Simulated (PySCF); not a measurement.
# C₂H₉NO₂Si₂ (SMILES COC(=O)[SiH2][SiH2]N): what the fields show

```yaml
atoms:
  - { symbol: C, position_ang: [3.2312, -0.8553, 0.0270] }
  - { symbol: O, position_ang: [2.0935, -0.1136, 0.4457] }
  - { symbol: C, position_ang: [1.2486, 0.2637, -0.5237] }
  - { symbol: O, position_ang: [1.4238, 0.0078, -1.6873] }
  - { symbol: Si, position_ang: [-0.3159, 1.1726, 0.1448] }
  - { symbol: Si, position_ang: [-2.0602, -0.3949, 0.1420] }
  - { symbol: N, position_ang: [-3.5461, 0.4446, 0.4594] }
  - { symbol: H, position_ang: [3.7901, -1.1019, 0.9370] }
  - { symbol: H, position_ang: [3.8570, -0.2597, -0.6540] }
  - { symbol: H, position_ang: [2.9277, -1.7737, -0.4969] }
  - { symbol: H, position_ang: [-0.6005, 2.2835, -0.8128] }
  - { symbol: H, position_ang: [-0.0697, 1.7368, 1.5051] }
  - { symbol: H, position_ang: [-1.9725, -1.1560, -1.1515] }
  - { symbol: H, position_ang: [-1.8522, -1.3823, 1.2455] }
  - { symbol: H, position_ang: [-4.3660, -0.0911, 0.7247] }
  - { symbol: H, position_ang: [-3.8106, 1.2190, -0.1399] }
```

Geometry: PBE0-D3(BJ)/def2-SVP.

The calculation used B3LYP/def2-SVPD, SCF density, gas phase in PySCF.

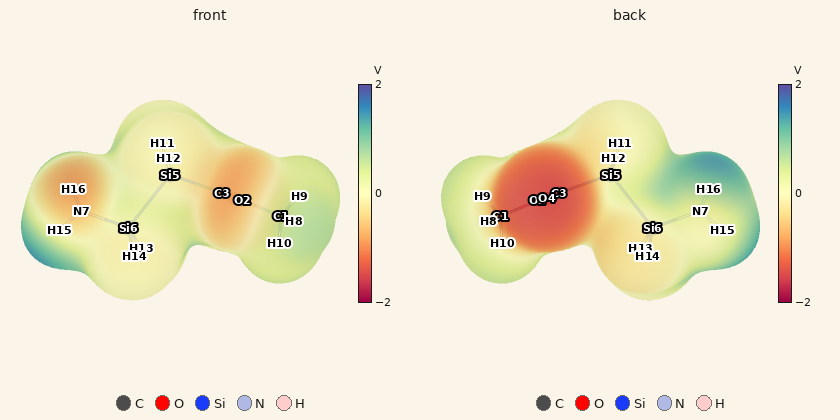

Figure 1. The molecular electrostatic potential painted on the density surface at 0.001 e/bohr³, seen from the front and from behind; the colour scale runs from red (negative) to blue (positive).

Question: Which sites attract a positive test charge, and which a negative one?

Answer: A positive charge is drawn to the negative regions and a negative charge to the positive ones. The most negative region (about −1.5 V) lies over O4, the most positive (about +1.4 V) over H15 and H16. O4 is a likely acceptor of a hydrogen bond.

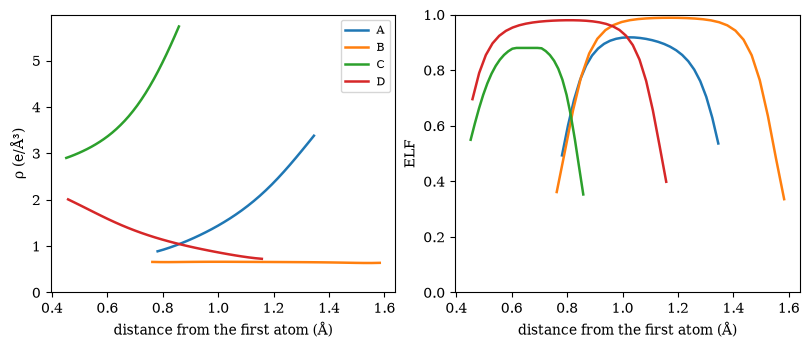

Figure 2. Electron density and electron localisation function along straight lines between neighbouring atoms. The curves leave out the atomic cores.

Question: Which curve belongs to which contact (C–O, C–Si, Si–N and Si–Si)? The first atom named is at distance zero.

Answer: Curve A: Si–N (1.74 Å): the density is about 1.1 e/Å³ at the midpoint; the ELF peaks at about 0.90 between the atoms: a polar covalent bond. Curve B: Si–Si (2.35 Å): ρ is about 0.66 e/Å³ halfway; the ELF peaks at about 1 between the atoms; a covalent bond. Curve C: C–O (1.20 Å): ρ is about 3.4 e/Å³ halfway; the ELF peaks at about 0.90 between the atoms: a multiple bond. Curve D: C–Si (1.93 Å): ρ is about 0.91 e/Å³ halfway; the ELF peaks at about 1 between the atoms: a covalent bond.

The TDDFT B3LYP/def2-SVPD run behind this (16 atoms in its input) needed 6.8 min (wall time) on one thread of Arm Neoverse N1, with a peak memory of 0.94 GiB. The host was shared with other jobs, which can slow a run.
